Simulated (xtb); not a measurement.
## Energy and gradient calculation of C3H5N

The run: energy and gradient calculation of C3H5N, multiplicity 3, SMILES [N]C1CC1. Method and program: GFN1-xTB (xtb 6.7.1).

The geometry comes from this level: GFN2-xTB.

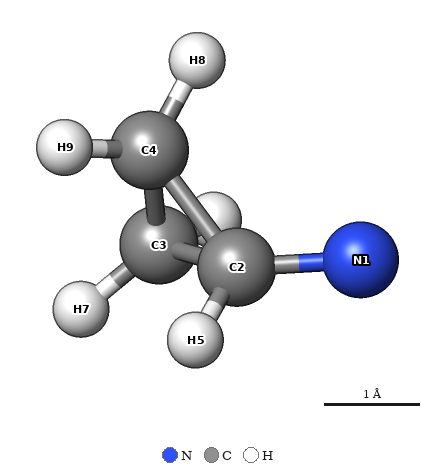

Fig. 1: The structure (ball-and-stick view, seen at a tilt; atoms are numbered from 1 in the order of the input). Bond lengths as drawn: C–C 1.48 to 1.55 Å, C–H 1.08 to 1.10 Å and C–N 1.31 Å.

## Input file (coord)
```
$coord angs
    -0.6725600    -0.2907300    -1.8312600  N
    -0.4068100     0.3161000    -0.7047100  C
     0.8764700     0.0574600     0.1218000  C
    -0.4260100    -0.3925100     0.6717500  C
    -0.7479800     1.3596600    -0.6595400  H
     1.5475500    -0.6865700    -0.2783900  H
     1.3564400     0.9272600     0.5435200  H
    -0.6526300    -1.4471400     0.6513200  H
    -0.8744700     0.1564800     1.4855000  H
$end
```

Run on 1 thread of Intel Xeon (Granite Rapids), 120 GiB of memory available, shared host.

Launch command:
```bash
xtb coord --grad -c 0 --uhf 2 --gfn 1 > out.txt
```

## Log
```
* xtb version 6.7.1
   ID    Z sym.   atoms
    1    7 N      1
    2    6 C      2-4
    3    1 H      5-9

           -------------------------------------------------
          |                Calculation Setup                |
           -------------------------------------------------

          program call               : xtb coord --grad -c 0 --uhf 2 --gfn 1
          coordinate file            : coord
          omp threads                :                     1

           -------------------------------------------------
          |                 G F N 1 - x T B                 |
           -------------------------------------------------

      * Hamiltonian:
        H0-scaling (s, p, d)           1.850000    2.250000    2.000000
        zeta-weighting                 0.000000
      * Dispersion:
        s8                             2.400000
        a1                             0.630000
        a2                             5.000000
        s9                             0.000000
      * Repulsion:
        kExp                           1.500000
        rExp                           1.000000
      * Coulomb:
        alpha                          2.000000
        third order                    atomic
        anisotropic                    false
      * Halogen bond correction:
        rad-scale                      1.300000
        damping                        0.440000

          ...................................................
          :                      SETUP                      :
          :.................................................:
          :  # basis functions                  26          :
          :  # atomic orbitals                  26          :
          :  # shells                           18          :
          :  # electrons                        22          :
          :  # halogen bonds                     0          :
          :  max. iterations                   250          :
          :  Hamiltonian                  GFN1-xTB          :
          :  restarted?                      false          :
          :  GBSA solvation                  false          :
          :  PC potential                    false          :
          :  electronic temp.          300.0000000     K    :
          :  accuracy                    1.0000000          :
          :  -> integral cutoff          0.2500000E+02      :
          :  -> integral neglect         0.1000000E-07      :
          :  -> SCF convergence          0.1000000E-05 Eh   :
          :  -> wf. convergence          0.2000000E-04 e    :
          :  Broyden damping             0.4000000          :
          :  net charge                          0          :
          :  unpaired electrons                  2          :
          ...................................................

 iter      E             dE          RMSdq      gap      omega  full diag
   1    -12.1965267 -0.121965E+02  0.820E+00    5.33       0.0  T
   2    -12.2062404 -0.971366E-02  0.491E+00    6.06       1.0  T
   3    -12.2065750 -0.334652E-03  0.428E-01    6.42       1.0  T
   4    -12.2070827 -0.507649E-03  0.869E-02    6.38       1.0  T
   5    -12.2071261 -0.434043E-04  0.165E-02    6.31       2.0  T
   6    -12.2071277 -0.161625E-05  0.352E-03    6.31       9.5  T
   7    -12.2071277 -0.431157E-07  0.220E-04    6.31     151.7  T
   8    -12.2071277 -0.148201E-09  0.442E-05    6.31     754.3  T
   9    -12.2071277 -0.590106E-11  0.400E-06    6.31    8340.3  T

   *** convergence criteria satisfied after 9 iterations ***

         #    Occupation            Energy/Eh            Energy/eV
      -------------------------------------------------------------
         1        2.0000           -0.7281599             -19.8142
       ...           ...                  ...                  ...
         6        2.0000           -0.5495902             -14.9551
         7        2.0000           -0.5153025             -14.0221
         8        2.0000           -0.5003172             -13.6143
         9        2.0000           -0.4989570             -13.5773
        10        2.0000           -0.4730414             -12.8721
        11        1.0000           -0.3759617             -10.2304
        12        1.0000           -0.3632701              -9.8851 (HOMO)
        13                         -0.1314668              -3.5774 (LUMO)
        14                         -0.1205909              -3.2814
        15                         -0.1176234              -3.2007
        16                         -0.1058113              -2.8793
        17                         -0.0830443              -2.2598
       ...                                ...                  ...
        26                          0.4725417              12.8585
      -------------------------------------------------------------
                  HL-Gap            0.2318034 Eh            6.3077 eV
             Fermi-level           -0.3359350 Eh           -9.1413 eV

 transition dipole moment (au) for excitation:          11          12
     X       Y       Z
  -0.1681  -0.0582   0.0712  total (au/Debye):    0.192   0.487
 dE (eV)             :    0.345
 oscillator strength :  0.43920E-03

 SCC (total)                   0 d,  0 h,  0 min,  0.006 sec
 SCC setup                      ...        0 min,  0.000 sec (  1.154%)
 Dispersion                     ...        0 min,  0.000 sec (  0.476%)
 classical contributions        ...        0 min,  0.000 sec (  0.196%)
 integral evaluation            ...        0 min,  0.001 sec ( 20.210%)
 iterations                     ...        0 min,  0.001 sec ( 19.619%)
 molecular gradient             ...        0 min,  0.002 sec ( 35.643%)
 printout                       ...        0 min,  0.001 sec ( 22.590%)

         :::::::::::::::::::::::::::::::::::::::::::::::::::::
         ::                     SUMMARY                     ::
         :::::::::::::::::::::::::::::::::::::::::::::::::::::
         :: total energy             -12.052212915062 Eh    ::
         :: gradient norm              0.024313093874 Eh/a0 ::
         :: HOMO-LUMO gap              6.307690683690 eV    ::
         ::.................................................::
         :: SCC energy               -12.207127722773 Eh    ::
         :: -> electrostatic           0.019026929298 Eh    ::
         :: repulsion energy           0.157161997120 Eh    ::
         :: dispersion energy         -0.002247189410 Eh    ::
         :: halogen bond corr.         0.000000000000 Eh    ::
         :: add. restraining           0.000000000000 Eh    ::
         :: total charge              -0.000000000000 e     ::
         :::::::::::::::::::::::::::::::::::::::::::::::::::::

           -------------------------------------------------
          |                Property Printout                |
           -------------------------------------------------

    * Orbital Energies and Occupations

         #    Occupation            Energy/Eh            Energy/eV
      -------------------------------------------------------------
         1        2.0000           -0.7281599             -19.8142
         2        2.0000           -0.6870641             -18.6960
         3        2.0000           -0.6297708             -17.1369
         4        2.0000           -0.6132143             -16.6864
         5        2.0000           -0.5840737             -15.8935
         6        2.0000           -0.5495902             -14.9551
         7        2.0000           -0.5153025             -14.0221
         8        2.0000           -0.5003172             -13.6143
         9        2.0000           -0.4989570             -13.5773
        10        2.0000           -0.4730414             -12.8721
        11        1.0000           -0.3759617             -10.2304
        12        1.0000           -0.3632701              -9.8851 (HOMO)
        13                         -0.1314668              -3.5774 (LUMO)
        14                         -0.1205909              -3.2814
        15                         -0.1176234              -3.2007
        16                         -0.1058113              -2.8793
        17                         -0.0830443              -2.2598
        18                         -0.0644459              -1.7537
        19                          0.1072572               2.9186
        20                          0.1840050               5.0070
        21                          0.1911731               5.2021
        22                          0.3243807               8.8268
        23                          0.3307983               9.0015
       ...                                ...                  ...
        26                          0.4725417              12.8585
      -------------------------------------------------------------
                  HL-Gap            0.2318034 Eh            6.3077 eV
             Fermi-level           -0.3359350 Eh           -9.1413 eV

  Mulliken/CM5 charges         n(s)   n(p)   n(d)
     1N    -0.33107 -0.44151   1.739  3.592  0.000
     2C     0.17139  0.19479   0.988  2.840  0.000
     3C    -0.04426 -0.14715   1.023  3.022  0.000
     4C    -0.04426 -0.14715   1.023  3.022  0.000
     5H     0.05661  0.12402   0.943  0.000  0.000
     6H     0.05475  0.11219   0.945  0.000  0.000
     7H     0.04103  0.09631   0.959  0.000  0.000
     8H     0.05474  0.11219   0.945  0.000  0.000
     9H     0.04106  0.09633   0.959  0.000  0.000

Wiberg/Mayer (AO) data.
largest (>0.10) Wiberg bond orders for each atom

 ---------------------------------------------------------------------------
     #   Z sym  total        # sym  WBO       # sym  WBO       # sym  WBO
 ---------------------------------------------------------------------------
     1   7 N    1.799 --     2 C    1.419     3 C    0.136     4 C    0.136
     2   6 C    3.953 --     1 N    1.419     5 H    0.906     3 C    0.813
                             4 C    0.813
     3   6 C    3.931 --     4 C    1.016     7 H    0.981     6 H    0.980
                             2 C    0.813     1 N    0.136
     4   6 C    3.931 --     3 C    1.016     9 H    0.981     8 H    0.980
                             2 C    0.813     1 N    0.136
     5   1 H    1.004 --     2 C    0.906
     6   1 H    1.004 --     3 C    0.980
     7   1 H    1.006 --     3 C    0.981
     8   1 H    1.004 --     4 C    0.980
     9   1 H    1.005 --     4 C    0.981
 ---------------------------------------------------------------------------

Topologies differ in total number of bonds
Writing topology from bond orders to xtbtopo.mol

 dipole moment from electron density (au)
     X       Y       Z
   0.3674   0.5580   1.3268  total (Debye):    3.776

           -------------------------------------------------
          | TOTAL ENERGY              -12.052212915062 Eh   |
          | GRADIENT NORM               0.024313093874 Eh/α |
          | HOMO-LUMO GAP               6.307690683690 eV   |
           -------------------------------------------------

------------------------------------------------------------------------
------------------------------------------------------------------------
 total:
 *  cpu-time:     0 d,  0 h,  0 min,  0.010 sec
 * ratio c/w:     1.000 speedup
 SCF:
 *  cpu-time:     0 d,  0 h,  0 min,  0.006 sec
 * ratio c/w:     1.000 speedup
```

## Standard error
```
normal termination of xtb
```

## Summary

```tsv
quantity	value
outcome	converged
electrons treated	22
total energy	−12.052213 hartree
dispersion energy	−0.002247 hartree
basis functions	26
largest force	0.967 eV/Å
dipole moment	3.78 D
peak memory	0.068 GiB
```
